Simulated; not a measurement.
# TaO2 monolayer (1T): phonons and vibrational spectra, part 2 of 2

The cell of TaO2 monolayer (1T) is at rest. What are its phonons? After the zone centre comes a 6×6×1 q mesh on a 18×18×1 k mesh.

DFT PBE, scalar-relativistic, plane waves, PAW.

So far. Step 2 (Modes at Γ): Before it was imposed, the acoustic sum rule was missed by 4.0e-5 eV/Å². Small misses are needed for a sound result but don't prove that mesh and cutoff are converged. The lowest optical mode is real, 313 cm⁻¹.

## (3) The dispersion (continued)

Interpolated from a 6×6×1 q mesh. Phonon branches along the path, in cm⁻¹:

```csv
point,branch 1,branch 2,branch 3,branch 4,branch 5,branch 6,branch 7,branch 8,branch 9
Γ,0,0,0,313,313,316,316,568,594
M,-190,89,103,322,355,384,395,471,530
K,-16,-16,91,304,350,408,408,498,498
Γ,0,0,0,313,313,316,316,568,594
```

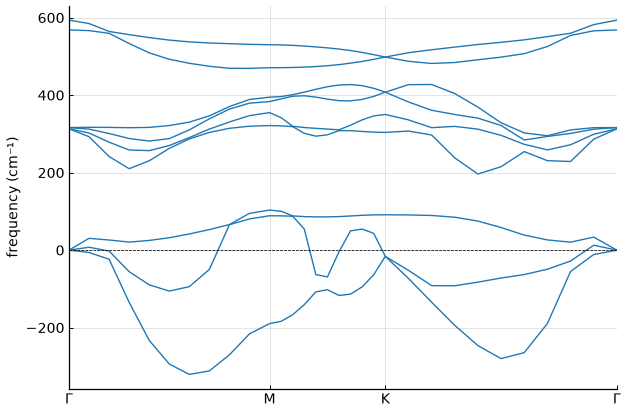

Phonon branches along the path.

The phonon density of states has structure finer than the step of the table below, so its rows give means over 50 cm⁻¹, whole bins alone (the curve runs from -315 to 595 cm⁻¹). Peaks (cm⁻¹: height): -75.0: 0.0183, 85.0: 0.0328, 315.0: 0.0588, 475.0: 0.0331, 535.0: 0.0359.

Tetrahedra on a 24×24×1 mesh, mean over bins of 10 cm-1. Interpolated from a 6×6×1 q mesh. Table of phonon density of states by wavenumber; means over each step:

```csv
wavenumber (cm⁻¹),phonon density of states (1/cm⁻¹/cell)
-250,0.00442
-200,0.00376
-150,0.00299
-100,0.00953
-50,0.00813
0,0.00486
50,0.0119
100,0.00975
150,0
200,0.00288
250,0.0120
300,0.0339
350,0.0164
400,0.0135
450,0.00568
500,0.0190
550,0.0163
```

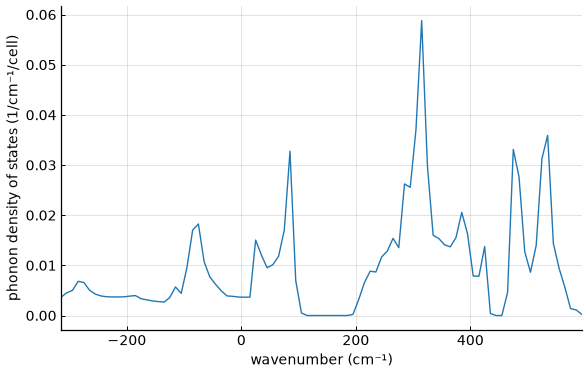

Phonon density of states against wavenumber.

The partial phonon density of states has structure finer than the step of the table below, so its rows give means over 50 cm⁻¹, whole bins alone (the curve runs from -329 to 622 cm⁻¹). Peaks (cm⁻¹: height): O 316.7: 0.0452, 382.5: 0.0178, 478.1: 0.0269, 531.9: 0.0291; Ta -286.9: 0.00443, -191.2: 0.00486, -83.7: 0.0165, 83.7: 0.0228, 316.7: 0.00496, 531.9: 0.00407.

Phonopy on the run's constants, 21x21x1 mesh, Gaussian sigma 6.8 cm-1. Interpolated from a 6×6×1 q mesh. Table of partial phonon density of states by wavenumber; means over each step; values in 1/cm⁻¹/cell:

```csv
wavenumber (cm⁻¹),O,Ta
-300,0.00173,0.00299
-250,0.00143,0.00299
-200,0.00106,0.00288
-150,5.8e-4,0.00204
-100,0.00144,0.00849
-50,9.5e-4,0.00678
0,5.5e-4,0.00356
50,0.00135,0.0116
100,5.6e-4,0.00890
150,5.1e-7,1.5e-7
200,0.00314,1.3e-4
250,0.0111,6.0e-4
300,0.0296,0.00329
350,0.0158,0.00148
400,0.0123,7.9e-4
450,0.00648,2.4e-4
500,0.0171,0.00151
550,0.0143,0.00159
```

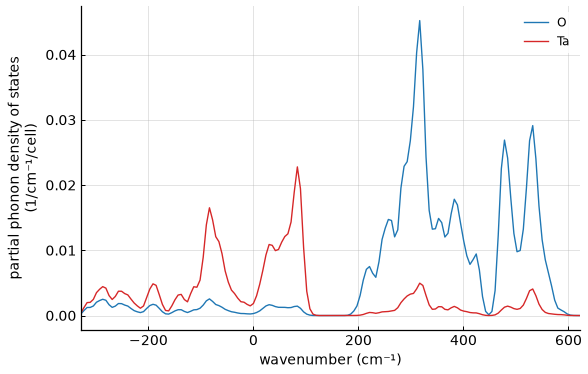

Partial phonon density of states, plotted against wavenumber.

Symmetry leaves 7 wavevectors to solve. The lowest mode among them, the acoustic zeros apart, lies at q = (0, 0.333, 0) and is imaginary, 318.7i cm⁻¹, so the energy falls along it.

## (4) Isotope substitution

An isotope changes the mass and not the force constants, so no new electronic calculation is needed; the shifts show which modes move this element.

The same force constants with the mass of O changed from 15.999 to 17.999 u (phonopy, no LO-TO term). Both lists are sorted by frequency; levels can cross, so a row need not hold one and the same mode. Modes under 3 cm⁻¹ are left out. Isotope shifts, by row:

```csv
q,rank,natural mass (cm⁻¹),changed mass (cm⁻¹)
0 0 0,4,313.2,298
0 0 0,5,313.2,298
0 0 0,6,316.4,298.3
0 0 0,7,316.4,298.3
0 0 0,8,568.3,535.8
0 0 0,9,593.7,565
0 0.1667 0,1,-171.8,-169.4
0 0.1667 0,2,-67.61,-67.11
0 0.1667 0,3,22.08,21.87
0 0.1667 0,4,213.5,202.7
0 0.1667 0,5,255.8,241.2
0 0.1667 0,6,284.9,270.3
0 0.1667 0,7,315.9,300.1
0 0.1667 0,8,524.6,498.2
0 0.1667 0,9,553.7,523.5
0 0.3333 0,1,-318.7,-311.4
0 0.3333 0,2,-69.53,-68.79
0 0.3333 0,3,49.17,48.87
0 0.3333 0,4,298.9,283.1
0 0.3333 0,5,305.5,290.9
0 0.3333 0,6,329.4,314.6
0 0.3333 0,7,340,320.8
0 0.3333 0,8,476.9,451.3
0 0.3333 0,9,535.5,509
0 -0.5 0,1,-189.6,-186.3
0 -0.5 0,2,88.85,88.46
0 -0.5 0,3,103.4,103
0 -0.5 0,4,321.6,306.6
0 -0.5 0,5,354.9,336
0 -0.5 0,6,383.6,361.6
0 -0.5 0,7,394.8,372.2
0 -0.5 0,8,470.9,443.9
0 -0.5 0,9,530.3,505.3
```

A mode of this element alone would shift by -5.72 %. The highest zone-centre frequency without the field goes from 593.7 to 565.0 cm⁻¹ (-4.8 %). The product of the frequency ratios over all optical modes at Γ is 0.722; the product rule, (m/m′)^(3k/2) (M′/M)^(3/2) with k = 2 such atoms and M the mass of the cell, gives 0.722.

## (5) Outcome

```
space group (within 0.01 Å)                             : P-3m1
area per atom                                           : 2.67 Å²
electronic character                                    : no gap on this mesh
highest optical mode at the zone centre (no LO-TO term) : 594 cm⁻¹
lowest optical zone-centre mode                         : 313 cm⁻¹
lowest mode on the q mesh (acoustic modes at Γ apart)   : -319 cm⁻¹
highest frequency on the path or at a solved wavevector : 594 cm⁻¹
imaginary modes on the 6×6×1 q mesh                     : yes
```

**Reading.** Modes are clearly imaginary (beyond 10i cm⁻¹) at 6 of the 7 irreducible wavevectors, most at q = (0, 0.333, 0) (318.7i cm⁻¹), so this structure is not a minimum of the energy. The optical modes at Γ span 313 to 594 cm⁻¹. The highest mode in this list at Γ, 593.7 cm⁻¹, is mostly motion of O (85 % of the kinetic energy). With no gap, or one that is small against the smearing, the frequencies hang on the k mesh and the smearing, most of all near Kohn anomalies. The phonon runs are without spin polarisation, although the cell has an odd electron count. In a sheet or slab the interpolated bending branch near Γ is rough, since the rotational sum rule isn't imposed. Spin-orbit coupling is left out, which can matter for the heavy elements here. A phonon run warned that its eigensolver left some bands unconverged in a pass. The starting cell was built on a prototype and not taken from a measurement. These are harmonic frequencies at zero temperature: anharmonic shifts, linewidths and thermal expansion are left out.

Cost of the run (DFPT phonons, PBE, TaO2, 3 atoms, k-mesh 18×18×1, cutoff 420 eV, q-mesh 6×6×1): 8.3 min of wall time on 8 threads of Arm Neoverse V2, shared host.

[Logs are printed without paths, hosts, clocks, repeated set-up lines and the standing remarks that a program may print on its own settings, such as how far it seeks lower states.]

[Hosts, paths, dates, database ids (printed as entryN), source tags and the programs' standing remarks are cut or masked in the printed files.]
